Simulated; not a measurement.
# States layer by layer in Se/Ta(110)

The density of states of Se/Ta(110), projected onto the atoms of each layer (PBE, 6 × 6 k-points in the plane). Symbols along the top name the layers, the dashed line is the Fermi level. The brightest or darkest 1 % of values share one colour.

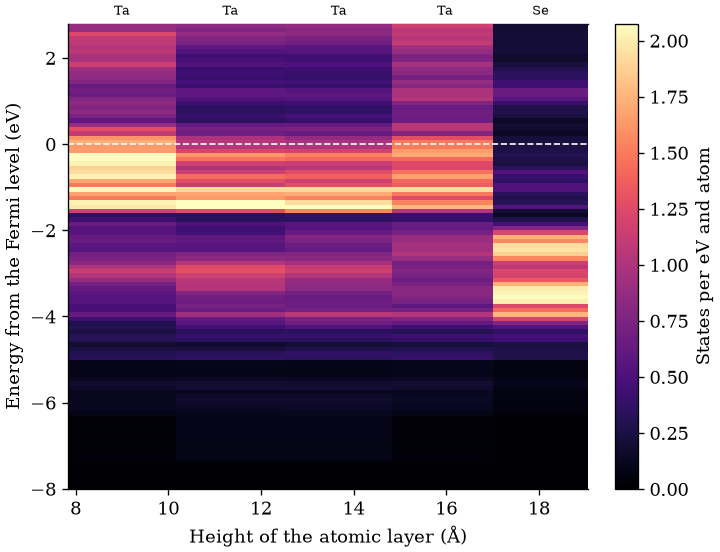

The filled Se states in this window gather around −3.6 eV: 48 % of them lie within 0.75 eV of it. Within 1 eV of the Fermi level the Ta layer at 9.0 Å has the most states, 1.44 per eV and atom, and the Se layer at 18.0 Å (one atom a cell, where full layers have four) the fewest, 0.29. There is one Se atom to 31.0 Å² of surface. Se sits on the upper face alone. The lower face is bare. Only some of the empty bands were computed, so the map stops below the last of them and may lack states near its top. Spin–orbit coupling is left out.

Cost of the run (relaxation of atoms and DOS, PBE, Ta16Se, 17 atoms, k-mesh 6×6×1, cutoff 420 eV): 8.9 min of wall time on 4 threads of Arm Neoverse V1, shared host.
